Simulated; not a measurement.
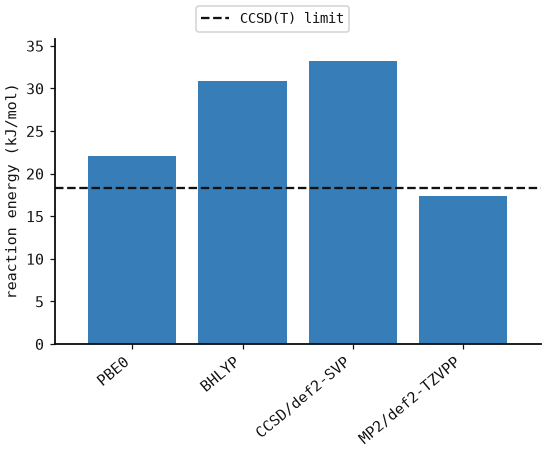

Electronic reaction energy of AlSiPH₆O ([OH][AlH][SiH2]P) + GaPH₄ ([PH2][GaH2]) → GaP₂H₅ (P[PH][GaH2]) + AlSiH₅O ([OH][AlH][SiH3]) (SMILES in brackets) at several levels (functionals in def2-TZVPP unless a basis is named), isolated molecules at PBE0-D4 triple-zeta geometries, minima by their frequencies, no zero-point or thermal terms. The line is frozen-core CCSD(T) at the basis limit (MP2 extrapolated from triple and quadruple zeta, plus CCSD(T) less MP2 in a smaller set). The distance of CCSD/def2-SVP and MP2/def2-TZVPP to the limit includes basis error.

Question: What range do the values span, the line included?

Answer: From 17.4 kJ/mol (MP2/def2-TZVPP) to 33.2 kJ/mol (CCSD/def2-SVP).

Question: Which level comes closest to the line (CCSD(T) limit), and which misses most?

Answer: Closest MP2/def2-TZVPP (17.4 kJ/mol), against 18.3 kJ/mol; farthest CCSD/def2-SVP (33.2 kJ/mol).

Note: no scalar relativity up to krypton; outer-core shells are correlated without core-valence functions, which makes the correlated values less sure; one conformer of each flexible molecule.
